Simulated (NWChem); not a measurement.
## CH5Ga: single-point calculation

- system: CH5Ga
- method: TPSS/3-21G, RKS (NWChem 7.3.0)

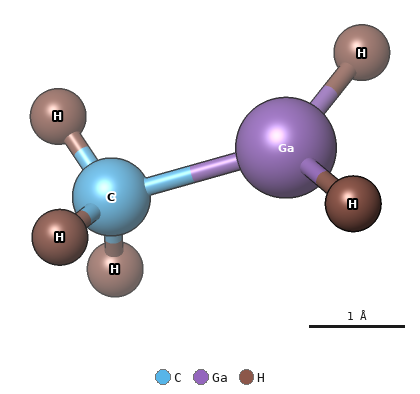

Fig. 1: The structure as given in the input (ball-and-stick view, seen at a tilt). Sticks mark near contacts. Bond lengths as drawn: C–Ga 1.97 Å, C–H 1.09 to 1.10 Å and Ga–H 1.57 Å.

Input file:
```
start work
title "CH5Ga"
memory total 2200 mb

geometry noautosym nocenter noautoz
  C    -0.632400   -0.455990   -0.459400
  Ga    0.757000    0.507010    0.544700
  H    -1.177800    0.260310   -1.083600
  H    -0.216500   -1.220990   -1.115900
  H    -1.362100   -0.913690    0.211700
  H     0.374300    1.328310    1.832400
  H     2.257500    0.495010    0.070100
end

basis spherical bse
  * library 3-21G
end

dft
  xc xtpss03 ctpss03
  mult 1
  grid fine
  convergence energy 1e-08
  maxiter 100
  mulliken
  print low
end

task dft energy
```

Launch command:
```bash
nwchem work.nw > work.out
```

What the program printed:
```
Northwest Computational Chemistry Package (NWChem) 7.3.0
             --------------------------------------------------------

           Job information
           ---------------

    nwchem branch   = 7.3.0
    use scalapack   = T
    input           = work.nw
    prefix          = work.
    data base       = ./work.db
    status          = startup
    nproc           =        1

           Memory information
           ------------------

    heap     =     72089596 doubles =      550.0 Mbytes
    stack    =     72089601 doubles =      550.0 Mbytes
    global   =    144179200 doubles =     1100.0 Mbytes (distinct from heap & stack)
    total    =    288358397 doubles =     2200.0 Mbytes
    verify   = yes
    hardfail = no

           Directory information
           ---------------------

  0 permanent = .
  0 scratch   = .

                                NWChem Input Module
                                -------------------

                                       CH5Ga
                                       -----

 Scaling coordinates for geometry "geometry" by  1.889725989
 (inverse scale =  0.529177249)

                             Geometry "geometry" -> ""
                             -------------------------

 Output coordinates in angstroms (scale by  1.889725989 to convert to a.u.)

  No.       Tag          Charge          X              Y              Z
 ---- ---------------- ---------- -------------- -------------- --------------
    1 C                    6.0000    -0.63240000    -0.45599000    -0.45940000
    2 Ga                  31.0000     0.75700000     0.50701000     0.54470000
    3 H                    1.0000    -1.17780000     0.26031000    -1.08360000
    4 H                    1.0000    -0.21650000    -1.22099000    -1.11590000
    5 H                    1.0000    -1.36210000    -0.91369000     0.21170000
    6 H                    1.0000     0.37430000     1.32831000     1.83240000
    7 H                    1.0000     2.25750000     0.49501000     0.07010000

      Atomic Mass
      -----------

      C                 12.000000
      Ga                68.925700
      H                  1.007825

 Effective nuclear repulsion energy (a.u.)     102.8408072144

            Nuclear Dipole moment (a.u.)
            ----------------------------
        X                 Y               Z
 ---------------- ---------------- ----------------
    36.9403636248    24.4347617447    26.5393117836

            XYZ format geometry
            -------------------
     7
 geometry
 C                    -0.63240000    -0.45599000    -0.45940000
 Ga                    0.75700000     0.50701000     0.54470000
 H                    -1.17780000     0.26031000    -1.08360000
 H                    -0.21650000    -1.22099000    -1.11590000
 H                    -1.36210000    -0.91369000     0.21170000
 H                     0.37430000     1.32831000     1.83240000
 H                     2.25750000     0.49501000     0.07010000

 ==============================================================================
                                internuclear distances
 ------------------------------------------------------------------------------
       center one      |      center two      | atomic units |  angstroms
 ------------------------------------------------------------------------------
    2 Ga               |   1 C                |     3.71562  |     1.96622
    3 H                |   1 C                |     2.07024  |     1.09552
    4 H                |   1 C                |     2.06075  |     1.09050
    5 H                |   1 C                |     2.06346  |     1.09194
    6 H                |   2 Ga               |     2.97544  |     1.57454
    7 H                |   2 Ga               |     2.97408  |     1.57381
 ------------------------------------------------------------------------------
                         number of included internuclear distances:          6
 ==============================================================================

 ==============================================================================
                                 internuclear angles
 ------------------------------------------------------------------------------
        center 1       |       center 2       |       center 3       |  degrees
 ------------------------------------------------------------------------------
    2 Ga               |   1 C                |   3 H                |   108.82
    2 Ga               |   1 C                |   4 H                |   112.43
    2 Ga               |   1 C                |   5 H                |   111.32
    3 H                |   1 C                |   4 H                |   107.79
    3 H                |   1 C                |   5 H                |   106.95
    4 H                |   1 C                |   5 H                |   109.32
    1 C                |   2 Ga               |   6 H                |   120.09
    1 C                |   2 Ga               |   7 H                |   121.06
    6 H                |   2 Ga               |   7 H                |   118.84
 ------------------------------------------------------------------------------
                            number of included internuclear angles:          9
 ==============================================================================

 Summary of "ao basis" -> "" (spherical)
 ------------------------------------------------------------------------------
       Tag                 Description            Shells   Functions and Types
 ---------------- ------------------------------  ------  ---------------------
 *                           3-21G                    on all atoms

                                 NWChem DFT Module
                                 -----------------

                                       CH5Ga

                      Basis "ao basis" -> "ao basis" (spherical)
                      -----
  [basis functions not shown]

 Summary of "ao basis" -> "ao basis" (spherical)
 ------------------------------------------------------------------------------
       Tag                 Description            Shells   Functions and Types
 ---------------- ------------------------------  ------  ---------------------
 C                           3-21G                   5        9   3s2p
 Ga                          3-21G                  10       22   5s4p1d
 H                           3-21G                   2        2   2s

  Caching 1-el integrals
   Time after variat. SCF:      0.1

     ---------------------------------------------
      Total Density - Mulliken Population Analysis
     ---------------------------------------------

    Atom       Charge   Shell Charges
 -----------   ------   -------------------------------------------------------
    1 C    6     7.28   1.99  0.40  1.66  1.20  2.03
    2 Ga  31    30.13   2.00  2.00  6.00  2.00  5.95  0.79  0.80  0.35  0.28  9.95
    3 H    1     0.72   0.41  0.31
    4 H    1     0.72   0.41  0.31
    5 H    1     0.72   0.41  0.31
    6 H    1     1.22   0.40  0.81
    7 H    1     1.21   0.40  0.81
   Time prior to 1st pass:      0.1

           Memory utilization after 1st SCF pass:
           Heap Space remaining (MW):       36.33            36332692
          Stack Space remaining (MW):       72.09            72089180

   convergence    iter        energy       DeltaE   RMS-Dens  Diis-err    time
 ---------------- ----- ----------------- --------- --------- ---------  ------
 d= 0,ls=0.0,diis     1  -1956.2131965609 -2.06D+03  1.83D-02  1.81D-01     0.6
 d= 0,ls=0.0,diis     2  -1956.2334908556 -2.03D-02  7.37D-03  6.84D-02     0.9
 d= 0,ls=0.0,diis     3  -1956.2391044954 -5.61D-03  2.92D-03  2.94D-02     1.3
 d= 0,ls=0.0,diis     4  -1956.2431675530 -4.06D-03  1.20D-04  8.10D-06     1.7
 d= 0,ls=0.0,diis     5  -1956.2431692576 -1.70D-06  3.51D-05  9.44D-07     2.1
 d= 0,ls=0.0,diis     6  -1956.2431694910 -2.33D-07  5.07D-06  1.47D-08     2.5
 d= 0,ls=0.0,diis     7  -1956.2431694939 -2.83D-09  8.66D-07  4.65D-10     2.9

         Total DFT energy =    -1956.243169493858
      One electron energy =    -2932.797896370241
           Coulomb energy =      955.960499880656
    Exchange-Corr. energy =      -82.246580218716
 Nuclear repulsion energy =      102.840807214443

 Numeric. integr. density =       41.999998199764

     Total iterative time =      2.8s

     ---------------------------------------------
      Total Density - Mulliken Population Analysis
     ---------------------------------------------

    Atom       Charge   Shell Charges
 -----------   ------   -------------------------------------------------------
    1 C    6     6.95   1.99  0.36  1.63  1.18  1.79
    2 Ga  31    30.40   2.00  2.00  6.00  1.99  5.95  0.89  1.14  0.27  0.27  9.89
    3 H    1     0.78   0.47  0.32
    4 H    1     0.78   0.47  0.31
    5 H    1     0.78   0.47  0.31
    6 H    1     1.15   0.41  0.74
    7 H    1     1.15   0.41  0.74

     -------------------------------------------
      Total Density - Lowdin Population Analysis
     -------------------------------------------

    Atom       Charge   Shell Charges
 -----------   ------   -------------------------------------------------------
    1 C    6     6.54   1.98  0.43  1.54  0.63  1.97
    2 Ga  31    30.60   2.00  2.00  5.99  1.98  5.87  0.71  1.20  0.41  0.54  9.90
    3 H    1     0.88   0.46  0.42
    4 H    1     0.89   0.46  0.43
    5 H    1     0.88   0.46  0.42
    6 H    1     1.10   0.43  0.67
    7 H    1     1.10   0.43  0.67

 Task  times  cpu:        2.9s     wall:        2.9s
 Total times  cpu:        2.9s     wall:        2.9s
```

Key numbers:

```json
{"quantity": "outcome", "value": "converged"}
{"quantity": "total energy", "value": "−1956.243169 hartree"}
{"quantity": "hardware", "value": "1 thread of AMD EPYC (Zen 4), 16 GiB of memory available, shared host"}
{"quantity": "wall time", "value": "3.6 s"}
{"quantity": "peak memory", "value": "0.11 GiB"}
```
